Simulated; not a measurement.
# Ga3N: a trial structure relaxed

Aim: relax Ga3N from this start, Li3N type (P6/mmm, No. 191), and see where it ends.

Method: DFT PBE, scalar-relativistic, plane waves, PAW.

3 further runs of the same task are left out: 1 that didn't finish, 2 set aside as unsound or not needed.

### 1 The starting structure

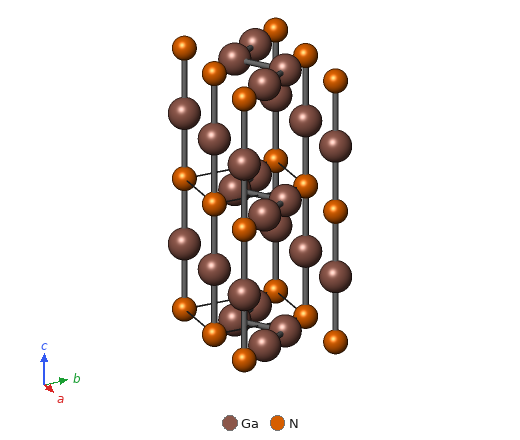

The starting structure, seen slightly off an axis (gallium brown, nitrogen orange). 2×1×2 cells are drawn. Atoms on the faces are drawn again on the opposite ones.

Structure file:

```
CELL_PARAMETERS angstrom
4.09065 0.00000 0.00000
-2.04533 3.54261 0.00000
0.00000 0.00000 4.31726
ATOMIC_POSITIONS crystal
Ga 0.00000 0.00000 0.50000
Ga 0.33333 0.66667 0.00000
Ga 0.66667 0.33333 0.00000
N 0.00000 0.00000 0.00000
```

### 2 A first look at the start

Contents of input.yaml:

```yaml
crystal:
  lattice:
    - [4.0906522157, 0.0, 0.0]
    - [-2.0453261078, 3.5426087369, 0.0]
    - [0.0, 0.0, 4.3172589223]
  atoms:
    - { symbol: Ga, position: [0.0, 0.0, 0.5] }
    - { symbol: Ga, position: [0.3333333333, 0.6666666667, 0.0] }
    - { symbol: Ga, position: [0.6666666667, 0.3333333333, 0.0] }
    - { symbol: "N", position: [0.0, 0.0, 0.0] }
basis:
  ecutwfc: 420
kpoints:
  mp_grid: { grid: [6, 6, 4] }
hamiltonian:
  xc: pbe
scf:
  occupations: { method: gaussian, width: 0.1 }
  lower_state_search: "off"
output:
  forces: true
  stress: true
  eigenvalues: true
```

Started as:

```
dft run input.yaml --threads 1 --pin off --max-ram 2560MiB --backend cpu --events-out ev --progress --plain --runs-dir out
```

Output, cut to the lines that bear on the results:

```text
[...]
SCF converged after 8 iterations
Free energy (F): -11728.939094 eV
[...]
E sigma→0 (E₀):  -11728.930312 eV
Entropy (-TS):   -0.017564 eV (-4.391 meV/atom)
Fermi energy:    9.956496 eV
[...]
--- Forces (eV/Å), atoms counted from 1 ---
  atom   1  Ga     0.00000000     0.00000000     0.00000000
  atom   2  Ga    -0.00000000    -0.00000000    -0.00000000
  atom   3  Ga     0.00000000     0.00000000     0.00000000
  atom   4  N      0.00000000     0.00000000     0.00000000
[...]
--- Stress (GPa, compression-positive) ---
       21.134058      -0.000000      -0.000000
       -0.000000      21.134058       0.000000
       -0.000000       0.000000       4.377546
  P = ⅓ Tr σ = 15.5486 GPa (155.486 kbar)
--- Band table (eV; the first three rows and the last of 21) ---
  k-point 0: bands = ["-6.9297", "-5.6044", "-5.6044", "-5.5457", "-5.5457", "-5.4548", "-5.4548", "-5.3209", "-5.2414", "-5.2414", "-5.1738", "-4.8059", "-4.8059", "-4.7391", "-4.7391", "-4.3077", "2.7411", "4.2131", "5.7844", "5.7844", "6.6395", "9.8523", "9.8523", "11.4262", "11.5885", [...]
[...]
```

It took 2.4 s on 1 thread of Intel Xeon Platinum 8488C (Sapphire Rapids), shared host; peak memory 0.37 GiB.

The probe gives pressure 15.5 GPa, largest force 0.00 eV/Å, gap on this mesh none (metal). Stress or forces are large, so a loose relaxation on a coarse mesh comes first.

(Part 1 of 4 ends here.)
